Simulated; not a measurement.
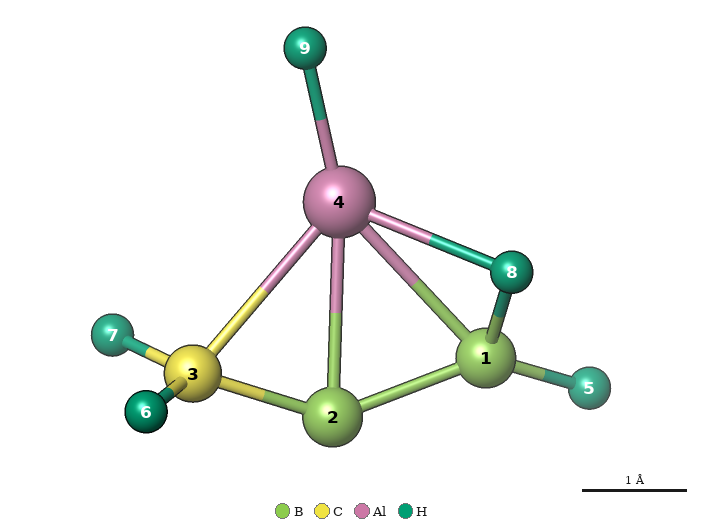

Orthographic view. Atoms fade into the background with distance from the viewer. The geometry was computed by an optimisation with PBE-D4/def2-SVP. No frequency run is at hand to confirm it as a minimum.

Give the geometry as a Z-matrix, atoms in numerical order, with these reference atoms: 2 to 1; 3 to 2, 1; 4 to 2, 3, 1; 5 to 1, 2, 3; 6 to 3, 2, 1; 7 to 3, 6, 2; 8 to 1, 5, 2; 9 to 4, 8, 1.

```
B  
B    1   1.598
C    2   1.473   1   141.7
Al   2   2.076   3    74.1   1    -9.0
H    1   1.209   2   138.7   3  -158.8
H    3   1.107   2   121.6   1  -112.9
H    3   1.110   6   111.6   2   159.2
H    1   1.293   5   111.9   2   160.9
H    4   1.589   8   115.0   1  -162.4
```

The run behind this (9 atoms in its input) took 33 s (wall time) on 2 threads of Intel Xeon Platinum 8259CL. The host was shared with other jobs. The program was a development build.
